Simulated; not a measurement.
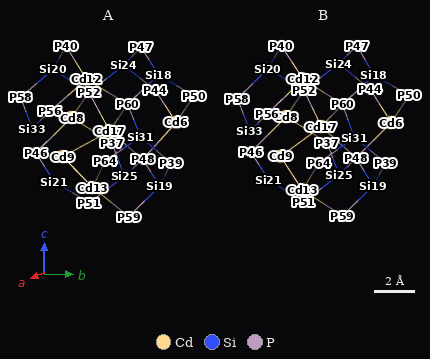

Two geometries of a defect cell of composition Cd17Si16P31 (cell charge −1), drawn at one scale. One is the start of a relaxation, the other its converged end. Style: ball-and-stick. Shown: the atoms within 5.0 Å of the atom that moves most (axes of the cell of the calculation, reduced to other axes (origin shifted)), slightly off an axis. Lengths and directions refer to the drawn axes.

Level of theory: DFT, PBEsol, PAW, plane waves. (plane-wave cutoff 420 eV; k-point mesh 1 × 1 × 1; mesh shifted by (0.25, 0.25, 0.25); no spin polarisation; atoms relaxed in a fixed cell; force threshold 0.03 eV/Å; at most 80 steps)

Which one is relaxed?

Structure A is the relaxed one. The atoms of the start lie slightly off their symmetric places, so part of the fall in energy undoes that. After 6 geometry steps the energy has fallen by 1.262 eV per cell of the calculation. Largest force component: 1.7 eV/Å at the start, 0.025 eV/Å at the end. Cd17 moves most: 0.34 Å along [2 3 −2]. By element the largest moves are Cd 0.34 Å, P 0.24 Å, Si 0.24 Å. The lattice vectors keep their values. Among the contacts that change: Cd9–Si33 2.240 → 2.404 Å, Cd17–P52 2.503 → 2.665 Å, Cd9–Si21 2.246 → 2.406 Å, Cd9–Cd13 2.572 → 2.694 Å. Among the angles between lasting bonds that change: Cd13–Cd9–Cd17 98.5° → 80.8°, Cd9–Cd17–P52 104.3° → 93.2°, P48–Cd17–P60 106.9° → 115.9°. Cost: 5.4 s on 1 × NVIDIA GB200 with 8 threads of Arm Neoverse-V2, peak memory 2 GiB.

Limits of the set-up: the cell is charged, on a uniform background, and energies carry no finite-size correction.
